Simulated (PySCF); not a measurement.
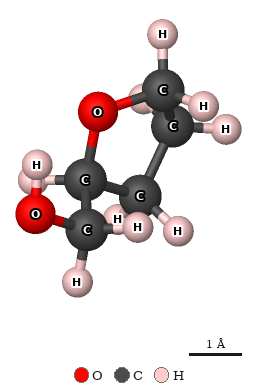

Starting structure of C$_{5}$H$_{10}$O$_{2}$. A ball-and-stick model, seen from a free direction.

The start comes from GFN2-xTB.

These are results of PySCF 2.14.0, density-fitted response routines, PBE0-D3(BJ)/def2-SVP geometry optimisation, gas phase, not measurements.

```xyz
17

O     2.8724    0.1767    0.1152
C     1.7470   -0.6048   -0.1835
C     0.5126   -0.1204    0.5891
C    -0.7417   -0.9662    0.3109
C    -1.8219    0.0831    0.0461
C    -0.9911    1.2234   -0.5374
O     0.2109    1.2206    0.2034
H     2.5955    1.1009    0.0646
H     1.9906   -1.6319    0.0978
H     1.5322   -0.5707   -1.2631
H     0.7628   -0.0906    1.6573
H    -0.9844   -1.6183    1.1461
H    -0.5823   -1.5799   -0.5771
H    -2.5966   -0.2621   -0.6343
H    -2.2809    0.4008    0.9827
H    -1.4465    2.2080   -0.4246
H    -0.7856    1.0436   -1.6032
```

> Where does the relaxation end?

The energy falls by 4.85 kJ/mol in 12 geometry steps. Largest force component: 0.9 eV/Å at the start, 0.017 eV/Å at the end. H9 moves most after the best rigid fit: 0.23 Å. Largest moves by element: H 0.23 Å, O 0.11 Å, C 0.10 Å. Near-neighbour distances that change, for instance: C2–C3 1.535 → 1.517 Å, C2–H9 1.092 → 1.103 Å, C2–H10 1.101 → 1.112 Å, C3–C4 1.538 → 1.529 Å. Among the angles between lasting bonds that change: C2–C3–C4 113.0° → 115.1°.

Step by step:

```tsv
step	E − E(0), kJ/mol	largest force component, eV/Å
0	0.00	0.8954
1	-4.30	0.1923
2	-4.49	0.0379
3	-4.53	0.0247
4	-4.56	0.0301
5	-4.59	0.0442
6	-4.63	0.0501
7	-4.59	0.0765
8	-4.61	0.0627
9	-4.76	0.0510
10	-4.79	0.0342
11	-4.84	0.0242
12	-4.85	0.0165
```

Final geometry:

```xyz
17

O     2.8363    0.2660    0.1140
C     1.7920   -0.6329   -0.1000
C     0.5165   -0.1554    0.5686
C    -0.7350   -0.9688    0.2365
C    -1.8033    0.1085    0.0715
C    -0.9886    1.2411   -0.5324
O     0.2634    1.1749    0.1144
H     2.4618    1.1376   -0.0729
H     2.0899   -1.6132    0.3077
H     1.5837   -0.7769   -1.1824
H     0.6890   -0.1001    1.6591
H    -0.9742   -1.7107    1.0109
H    -0.5921   -1.5110   -0.7137
H    -2.6497   -0.2030   -0.5574
H    -2.2003    0.4122    1.0533
H    -1.4195    2.2395   -0.3606
H    -0.8770    1.1044   -1.6267
```

After the run, drawn alike:

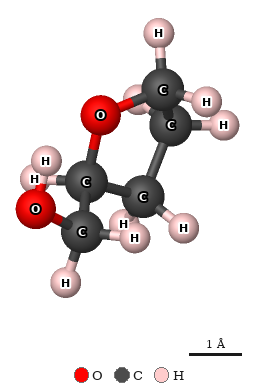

The PBE0-D3(BJ)/def2-SVP geometry optimisation behind this (17 atoms in its input) took 1.9 min (wall time) on one thread (processor not recorded).
